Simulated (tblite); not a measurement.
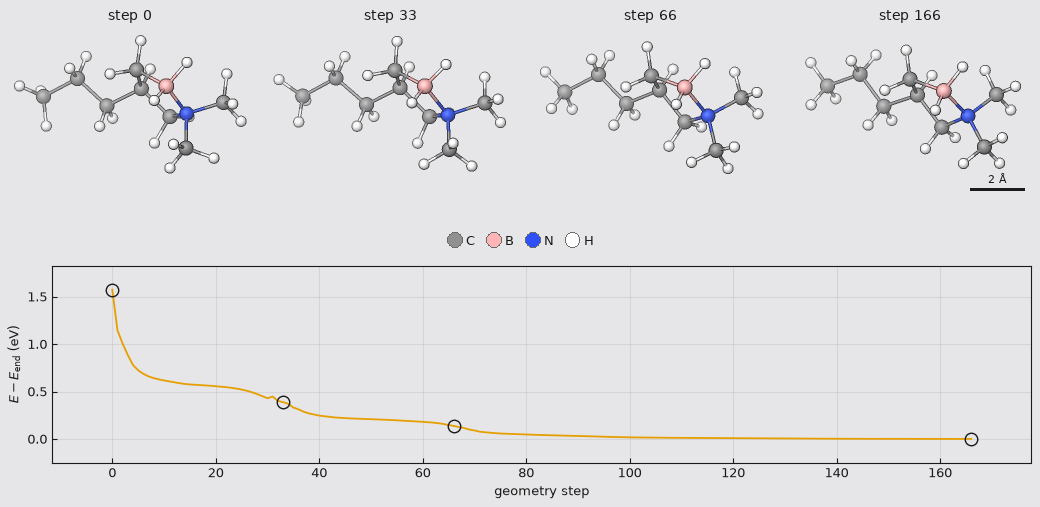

Frames of a relaxation of C8H20BN, marked on the history of the run. Style: ball-and-stick. Shown at a tilt.

Theory: GFN2-xTB geometry optimisation, gas phase (tblite). 

Describe the path.

The largest move after the best rigid fit is that of an H atom, 1.83 Å. By element the largest moves are H 1.83 Å, C 0.69 Å, B 0.40 Å, N 0.17 Å. Some distances before and after: B–N 1.521 → 1.668 Å, B–C 1.573 → 1.639 Å, C–N 1.412 → 1.468 Å, C–H 1.137 → 1.091 Å. Among the angles between lasting bonds that change: C–B–H 107.7° → 115.3°, B–N–C 109.1° → 103.7°, C–C–H 104.1° → 109.5°. Among other motions, torsion angles change about C–N by about 50°, C–C by about 40°, C–C by about 35°. The energy falls by 1.574 eV in 166 geometry steps. The run took 1.4 s on 1 thread of Arm Neoverse V2, on a shared host. From step 0 to 33: an H atom moves most (0.74 Å), energy −1.186 eV. From step 33 to 66: an H atom moves most (0.83 Å), energy −0.251 eV. From step 66 to 166: H atoms move most (0.52 Å), energy −0.137 eV.

```
step  E − E(0), eV
   0        0.0000
   1       -0.4283
   2       -0.5694
   3       -0.6896
   4       -0.7944
   5       -0.8505
   6       -0.8874
   7       -0.9142
   8       -0.9324
   9       -0.9462
  10       -0.9576
  18       -1.0091
  26       -1.0661
  35       -1.2432
  43       -1.3475
  51       -1.3681
  59       -1.3900
  67       -1.4486
  76       -1.5189
  84       -1.5339
  92       -1.5457
 100       -1.5572
 109       -1.5622
 117       -1.5642
 125       -1.5667
 133       -1.5699
 141       -1.5723
 150       -1.5732
 158       -1.5737
 166       -1.5741
```
